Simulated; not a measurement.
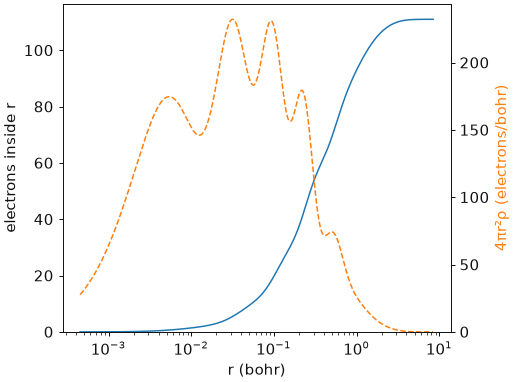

A free Rg atom in the configuration [Rn] 5f14 6d10 7s1. Method: scalar-relativistic Kohn-Sham, PBE, spin-unpolarised, spherical densities, finite nucleus; computed with the in-house radial solver.

The plot shows the number of electrons inside radius r (solid) and the radial density 4πr²ρ (dashed).

What does the plot show?

The count levels off at 111 electrons. Half of them lie within 0.321 bohr, 90 % within 1.34 bohr and 99 % within 3.01 bohr. The radial density has minima at 0.0125, 0.0561, 0.156 and 0.411 bohr, where the count stands at 1.8, 10.5, 30.2 and 62.7; these part the shells that the density resolves.

Cost: the run behind this took 0.21 s of wall time on one thread (processor not recorded).
